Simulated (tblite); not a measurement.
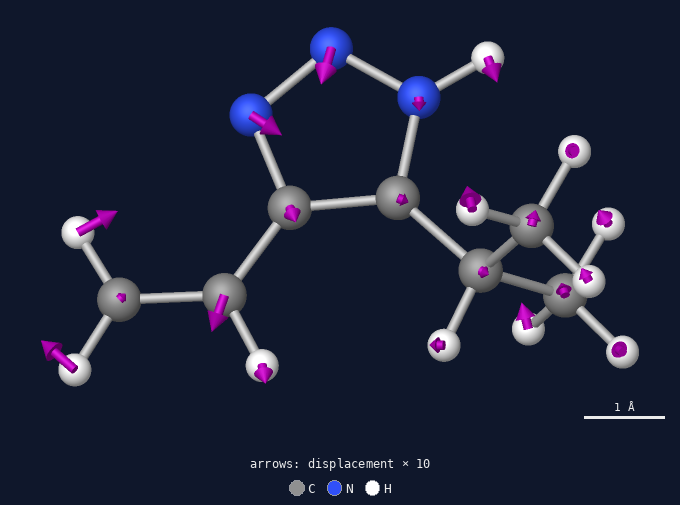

A relaxation of C7H11N3. The starting structure is drawn; purple arrows show the displacements, magnified 10 times. The two geometries are superimposed by the best rigid fit.

Style: ball-and-stick. Shown at a tilt.

These are results of GFN2-xTB geometry optimisation, gas phase in tblite 0.8.0, not measurements. 

Question: What happened in the run?

Answer: Over 34 geometry steps the energy falls by 3.76 kcal/mol. An H atom moves most after the best rigid fit: 0.062 Å. Largest moves by element: H 0.062 Å, N 0.053 Å, C 0.050 Å. Among the contacts that change: N–N 1.325 → 1.271 Å, C–C 1.411 → 1.445 Å, C–C 1.351 → 1.326 Å, C–H 1.106 → 1.088 Å. Bond angles that change, for instance: C–C–H 117.4° → 121.2°, N–N–H 118.3° → 121.0°.
